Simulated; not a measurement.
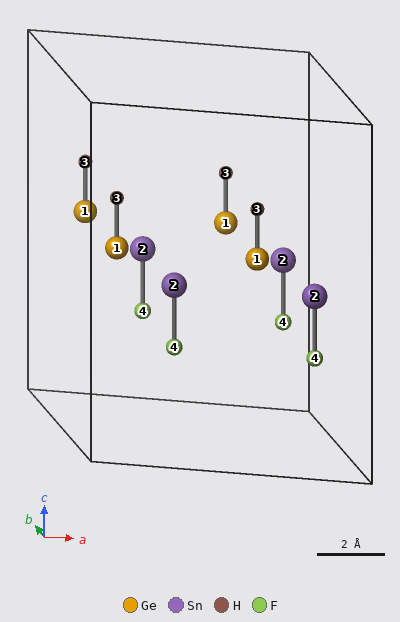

**Figure 1.** The input geometry (ball-and-stick view of the 2 × 2 repeat of the cell, with the vacuum cut short, seen slightly off an axis; atoms are numbered from 1 in the order of the input). An atom can appear more than once, as a periodic image.

# Single-point calculation, with input and output: SnGeHF

- system: SnGeHF (slab, 4 atoms in the cell)
- method: DFT, HSE06, plane waves, PAW (unnamed code)

The run did not end well. The geometry comes from this level: r2SCAN. Figures and captions count atoms from 1; the log counts them from 0 in places.

**Input**
```yaml
crystal:
  lattice:
    - [4.4213467264, 0.0, 0.0]
    - [-2.2106733632, 3.828998584, 0.0]
    - [0.0, 0.0, 32.065866664]
  atoms:
    - { symbol: Ge, position: [0.3333333333, 0.6666666667, 0.3229766939] }
    - { symbol: Sn, position: [0.6666666667, 0.3333333333, 0.3020800467] }
    - { symbol: H, position: [0.3333333333, 0.6666666667, 0.3711485348] }
    - { symbol: F, position: [0.6666666667, 0.3333333333, 0.2423297817] }
  periodic: [true, true, false]
kpoints:
  mp_grid: { grid: [6, 6, 1] }
  band_path:
    path: [[0.0, 0.0, 0.0], [0.5, 0.0, 0.0], [0.3333333333, 0.3333333333, 0.0]]
    npoints: 1
hamiltonian:
  xc: hse06
scf:
  occupations: { method: fixed }
  n_extra_bands: 5
output:
  forces: true
  stress: true
  eigenvalues: true
```

Launch command:
```bash
dft run input.yaml --threads 4 --pin off --max-ram 5529MiB --backend cpu --events-out ev --progress --plain --runs-dir out
```

**Log**
```
Warning: output.stress: scf.convergence.dr2_threshold = 1e-7 eV (the SCF's general default) is looser than the 4e-10 eV advised for a printed stress (1e-10 eV for each atom of the cell: 4). What an SCF threshold leaves in a stress goes as its square root, and in the free energy as the threshold itself, and one threshold admits the most on a small cell: of the crystals measured, under no hybrid functional and no lock of the moments, on runs that ended without the residual-converged pass, on stresses that held no estimate of that error, the worst erred by over 100 MPa in a component at 1e-7 eV an atom and by under 5 at 1e-10. Set scf.convergence.dr2_threshold to 4e-10 eV or tighter. The threshold is an SCF's pass mark: one that does not reach it within its budget of iterations ends unconverged, or closes short of it on a stop that the run arms, and scf.convergence.dr2_threshold's page says what that costs each kind of run
Warning: output.stress: scf.exx.energy_threshold = 1e-6 eV is looser than the 4e-8 eV advised for a stress under a hybrid functional (1e-8 eV for each atom of the cell: 4). Every SCF of the exchange loop can meet its threshold on dr2 while the loop round them stops early: no threshold on dr2 bounds what that leaves in the stress. Set scf.exx.energy_threshold to 4e-8 eV or tighter. The threshold is the loop's pass mark: a loop that does not reach it within its budget of cycles ends unconverged, and scf.exx.energy_threshold's page has the law
scf.n_extra_bands = 5 over 18 filled bands (N_el = 36.0): the run solves 23 bands
Engine: dft, x86_64-unknown-linux-gnu
Pseudopotentials: kind: paw
Pseudopotential: Ge, paw, valence charge 14, recommended cutoff 420 eV (normal), Ge.paw
Pseudopotential: Sn, paw, valence charge 14, recommended cutoff 420 eV (normal), Sn.paw
Pseudopotential: H, paw, valence charge 1, recommended cutoff 420 eV (normal), H.paw
Pseudopotential: F, paw, valence charge 7, recommended cutoff 420 eV (normal), F.paw
Functional definition: HSE06
  parameter a = 0.25
  parameter omega = 0.11/bohr
  exchange = pbe_x - a*pbe_x_sr(omega) + a*exact_x_sr(omega)
  correlation = pbe_c
davidson cushion auto → on  (no smearing: the cushion is to keep the highest requested band from converging to the state above it; pin scf.eigensolver.cushion to override)
Crystal: 4 atoms, lattice volume = 542.854 Å³
Basis set: ecut = 420 eV, 10697 PW (Γ), exchange–correlation on 60×60×432 points (8 copies of the dense FFT grid, shifted against one another)
Bands: 23, of which v1, the nominal top of the filled ones, is band 18 counted from 1 (17 counted from 0)
Symmetry: 6 space group operations
Space group: P3m1 (ITA 156), of the structure as read, at distance tolerance 8.2e-5 Å
k-points: 7 of 36 (time reversal used)
Non-local potential: Ge, projectors of the file, l = 0: 2, l = 1: 2, l = 2: 3, l = 3: 1
Non-local potential: Sn, projectors of the file, l = 0: 2, l = 1: 2, l = 2: 2, l = 3: 2
Non-local potential: H, projectors of the file, l = 0: 2, l = 1: 1
Non-local potential: F, projectors of the file, l = 0: 2, l = 1: 2, l = 2: 1
PAW form: soft (Blöchl's): semilocal exchange-correlation on the pseudo side does not see the compensation charge
PAW frozen core: Ge, regenerated for the run's functional, and the local potential with it (the file was generated under x = pbe(κ = 0.804, μ = 0.2195149727645171), c = pbe(β = 0.06672455060314922))
PAW frozen core: Sn, regenerated for the run's functional, and the local potential with it (the file was generated under x = pbe(κ = 0.804, μ = 0.2195149727645171), c = pbe(β = 0.06672455060314922))
PAW frozen core: F, regenerated for the run's functional, and the local potential with it (the file was generated under x = pbe(κ = 0.804, μ = 0.2195149727645171), c = pbe(β = 0.06672455060314922))
PAW one-centre angular grid: Ge, 590 points (default); XC on 64 Gauss nodes
PAW one-centre angular grid: Sn, 590 points (default); XC on 64 Gauss nodes
PAW one-centre angular grid: H, 110 points (default); XC on 64 Gauss nodes
PAW one-centre angular grid: F, 110 points (default); XC on 64 Gauss nodes
Initial density: superposition of atomic densities (neutral atoms: chi_scale 0, normalization atom), corrected by the library's trained network
Initial wavefunctions: pseudopotential atomic-orbital guess
Functional: x = pbe(κ = 0.804, μ = 0.2195149727645171), c = pbe(β = 0.06672455060314922), warm-up for x = pbe(κ = 0.804, μ = 0.2195149727645171) + 0.25 (exact − pbe) at short range (hse, ω = 0.20786987370883472 Å⁻¹), c = pbe(β = 0.06672455060314922); HSE06 as pw.x's `hse` composes it (authors' and Libxc's form: `xc: wpbeh`)
SCF iter   1: F=—  HF=-11143.010961 eV  |F-HF|=—  |Δ(HF+E_count)|=         —  Δρ=2.10e-3  dr2=6.71e-2  ethr=1.77e-3  ⟨swp⟩=15.7  Hψ=872  notcnv=1
preconditioner: auto → none  [insulator: Δε(μ)=0.323 eV  Ē_g=8.450 eV  n_scr=46 (ndim 8)  ℏωp=6.0 eV  f_vac=0.821]
SCF iter   2: F=—  HF=-11143.023574 eV  |F-HF|=—  |Δ(HF+E_count)|=   1.26e-2  Δρ=2.83e-3  dr2=1.18e-1  ethr=1.86e-4  ⟨swp⟩=5.1  Hψ=522  notcnv=0
iter 3 solved again at ethr=1.38e-5 eV; its pass at ethr=1.86e-4 eV (dr2=4.99e-3 eV) is discarded
SCF iter   3: F=—  HF=-11143.001272 eV  |F-HF|=—  |Δ(HF+E_count)|=   2.23e-2  Δρ=6.95e-4  dr2=4.61e-3  ethr=1.38e-5  ⟨swp⟩=3.7  Hψ=819  notcnv=0  defer=2
SCF iter   4: F=—  HF=-11143.001203 eV  |F-HF|=—  |Δ(HF+E_count)|=   6.95e-5  Δρ=1.05e-4  dr2=1.07e-4  ethr=1.28e-5  ⟨swp⟩=5.0  Hψ=442  notcnv=0  defer=7
SCF iter   5: F=—  HF=-11143.001315 eV  |F-HF|=—  |Δ(HF+E_count)|=   1.12e-4  Δρ=8.96e-5  dr2=3.26e-5  ethr=2.96e-7  ⟨swp⟩=6.3  Hψ=640  notcnv=0  defer=2
SCF iter   6: F=-11143.001328 eV  HF=-11143.001323 eV  |F-HF|=5.89e-6  |Δ(HF+E_count)|=   7.90e-6  Δρ=2.87e-5  dr2=2.63e-6  ethr=9.04e-8  ⟨swp⟩=5.4  Hψ=486  notcnv=0  defer=5
SCF 1 stopped early in 6 iterations: F = -11143.001328 eV  dr2 = 2.63e-6
  greatest PAW one-centre occupation: 0.998 electrons in one spin orbital (limit 2), on the Ge atom at site 0 (counted from 0), in its partial waves of l = 2
Initial density: handed on by an earlier stage of this run
Initial wavefunctions: those handed on with the density
Functional: x = pbe(κ = 0.804, μ = 0.2195149727645171) + 0.25 (exact − pbe) at short range (hse, ω = 0.20786987370883472 Å⁻¹), c = pbe(β = 0.06672455060314922); HSE06 as pw.x's `hse` composes it (authors' and Libxc's form: `xc: wpbeh`)
Exchange kernel: α = 0.2500, screened, ω = 0.2079 Å⁻¹, Wigner–Seitz truncation, v(0) = 1046.9017 eV·Å³, q-mesh 6×6×1, nearest image of the exchange supercell L = 26.53 Å, pair-density grid 24×24×160, without the augmentation charges, whose exchange is taken in its separable form by FFT convolution over the k-point mesh (sized by the pseudopotential files, 27×27×216 at the most)
Frozen-core exchange: fock
SCF iter   1: F=—  HF=-11147.799734 eV  |F-HF|=—  |Δ(HF+E_count)|=         —  Δρ=3.76e-3  dr2=6.79e-2  ethr=7.32e-8  ⟨swp⟩=17.3  Hψ=1229  notcnv=1
preconditioner: auto → none  [insulator: Δε(μ)=0.891 eV  Ē_g=10.165 eV  n_scr=46 (ndim 8)  ℏωp=6.0 eV  f_vac=0.821]
SCF iter   2: F=—  HF=-11147.775985 eV  |F-HF|=—  |Δ(HF+E_count)|=   2.37e-2  Δρ=1.49e-3  dr2=7.15e-3  ethr=7.32e-8  ⟨swp⟩=9.1  Hψ=945  notcnv=0  defer=3
SCF iter   3: F=—  HF=-11147.785656 eV  |F-HF|=—  |Δ(HF+E_count)|=   9.67e-3  Δρ=8.60e-4  dr2=2.34e-3  ethr=7.32e-8  ⟨swp⟩=7.0  Hψ=830  notcnv=0  defer=21
SCF iter   4: F=—  HF=-11147.785125 eV  |F-HF|=—  |Δ(HF+E_count)|=   5.31e-4  Δρ=2.90e-4  dr2=2.10e-4  ethr=7.32e-8  ⟨swp⟩=6.4  Hψ=702  notcnv=0  defer=6
SCF iter   5: F=—  HF=-11147.785490 eV  |F-HF|=—  |Δ(HF+E_count)|=   3.65e-4  Δρ=1.57e-4  dr2=1.51e-4  ethr=7.32e-8  ⟨swp⟩=6.9  Hψ=624  notcnv=0  defer=3
SCF iter   6: F=—  HF=-11147.785458 eV  |F-HF|=—  |Δ(HF+E_count)|=   3.16e-5  Δρ=6.79e-5  dr2=3.38e-5  ethr=7.32e-8  ⟨swp⟩=6.4  Hψ=637  notcnv=0  defer=4
SCF iter   7: F=-11147.785444 eV  HF=-11147.785449 eV  |F-HF|=5.86e-6  |Δ(HF+E_count)|=   8.95e-6  Δρ=1.19e-5  dr2=1.19e-6  ethr=7.32e-8  ⟨swp⟩=4.3  Hψ=440  notcnv=0  defer=2
SCF 2 stopped early in 7 iterations: F = -11147.785444 eV  dr2 = 1.19e-6
  Residual-converged pass: ⟨swp⟩=5.0  Hψ=612  notcnv=0  max |occ|·‖R‖ = 5.7e-6 eV (tolerance 6.7e-6 eV)  dr2=1.11e-6  dr2_onsite=5.84e-8  max |Δocc| = 0.0e0
hybrid outer 1: dexx = +1.270e-2 eV, tail = 5.62e-5 eV
Exchange kernel: α = 0.2500, screened, ω = 0.2079 Å⁻¹, Wigner–Seitz truncation, v(0) = 1046.9017 eV·Å³, q-mesh 6×6×1, nearest image of the exchange supercell L = 26.53 Å, pair-density grid 24×24×160, without the augmentation charges, whose exchange is taken in its separable form by FFT convolution over the k-point mesh (sized by the pseudopotential files, 27×27×216 at the most)
Frozen-core exchange: fock
SCF iter   1: F=—  HF=-11147.785650 eV  |F-HF|=—  |Δ(HF+E_count)|=         —  Δρ=2.12e-5  dr2=1.02e-6  ethr=7.80e-7  ⟨swp⟩=4.0  Hψ=397  notcnv=0
preconditioner: auto → none  [insulator: Δε(μ)=0.954 eV  Ē_g=10.010 eV  n_scr=46 (ndim 8)  ℏωp=6.0 eV  f_vac=0.822]
SCF iter   2: F=—  HF=-11147.785651 eV  |F-HF|=—  |Δ(HF+E_count)|=   1.72e-6  Δρ=1.14e-5  dr2=4.60e-7  ethr=2.59e-9  ⟨swp⟩=5.4  Hψ=685  notcnv=0  defer=3
SCF iter   3: F=—  HF=-11147.785651 eV  |F-HF|=—  |Δ(HF+E_count)|=   1.30e-7  Δρ=4.17e-6  dr2=6.06e-8  ethr=1.19e-9  ⟨swp⟩=5.0  Hψ=437  notcnv=0  defer=8
SCF iter   4: F=—  HF=-11147.785651 eV  |F-HF|=—  |Δ(HF+E_count)|=   9.83e-8  Δρ=7.50e-7  dr2=3.71e-9  ethr=1.44e-10  ⟨swp⟩=6.0  Hψ=538  notcnv=0  defer=5
SCF iter   5: F=-11147.785651 eV  HF=-11147.785651 eV  |F-HF|=7.09e-11  |Δ(HF+E_count)|=   1.22e-9  Δρ=1.59e-7  dr2=3.34e-10  ethr=8.72e-12  ⟨swp⟩=5.9  Hψ=536  notcnv=0  defer=10
SCF 3 converged in 5 iterations: F = -11147.785651 eV  dr2 = 3.34e-10
  Residual-converged pass: ⟨swp⟩=4.0  Hψ=470  notcnv=0  max |occ|·‖R‖ = 5.7e-7 eV (tolerance 6.3e-7 eV)  dr2=3.27e-10  dr2_onsite=3.40e-11  max |Δocc| = 0.0e0
hybrid outer 2: dexx = +8.525e-7 eV, tail = 2.36e-8 eV, Δε = 2.31e-3 eV (about 6.87e-5 eV left of the loop's levels), ΔF = 1.50e-2 eV/Å (tail 2.11e-3)
Exchange kernel: α = 0.2500, screened, ω = 0.2079 Å⁻¹, Wigner–Seitz truncation, v(0) = 1046.9017 eV·Å³, q-mesh 6×6×1, nearest image of the exchange supercell L = 26.53 Å, pair-density grid 24×24×160, without the augmentation charges, whose exchange is taken in its separable form by FFT convolution over the k-point mesh (sized by the pseudopotential files, 27×27×216 at the most)
Frozen-core exchange: fock
SCF iter   1: F=—  HF=-11147.785651 eV  |F-HF|=—  |Δ(HF+E_count)|=         —  Δρ=5.85e-7  dr2=1.24e-9  ethr=3.28e-10  ⟨swp⟩=4.7  Hψ=418  notcnv=0
preconditioner: auto → none  [insulator: Δε(μ)=0.954 eV  Ē_g=10.009 eV  n_scr=46 (ndim 8)  ℏωp=6.0 eV  f_vac=0.822]
SCF iter   2: F=-11147.785651 eV  HF=-11147.785651 eV  |F-HF|=2.36e-11  |Δ(HF+E_count)|=  5.09e-11  Δρ=1.80e-7  dr2=1.72e-10  ethr=3.25e-12  ⟨swp⟩=6.1  Hψ=620  notcnv=0  defer=7
SCF 4 converged in 2 iterations: F = -11147.785651 eV  dr2 = 1.72e-10
  Residual-converged pass: ⟨swp⟩=3.3  Hψ=352  notcnv=0  max |occ|·‖R‖ = 5.9e-7 eV (tolerance 6.3e-7 eV)  dr2=1.71e-10  dr2_onsite=7.47e-11  max |Δocc| = 0.0e0
```

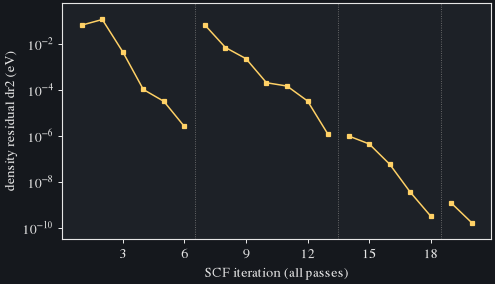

**Figure 2.** Convergence of the self-consistent field: density residual dr2 against the SCF iteration. The run starts with a semilocal functional; after that each stretch between dotted lines is one SCF of the hybrid functional between two exact rebuilds of the exchange operator by the outer loop. Early passes are stopped at a loose threshold. The passes take 6, 7, 5 and 2 iterations.

```
hybrid outer 3: dexx = +3.451e-10 eV, tail = 5.02e-10 eV, Δε = 5.69e-5 eV (about 1.27e-5 eV left of the loop's levels), ΔF = 1.80e-4 eV/Å (tail 2.24e-4)
NSCF: frozen V_eff on 3 k-points
```

**Outcome**

```json
{"quantity": "outcome", "value": "stopped at the time limit"}
{"quantity": "hardware", "value": "4 threads of AMD EPYC (Zen 3), 64 GiB of memory available, shared host"}
{"quantity": "wall time", "value": "9.6 min (CPU time 34 min)"}
{"quantity": "peak memory", "value": "4.1 GiB"}
```

**What went wrong**

The run was cut off by its time limit, so the output is incomplete. The program warns: the exchange loop's threshold is looser than advised for the stress; the SCF threshold is looser than advised for the printed stress.
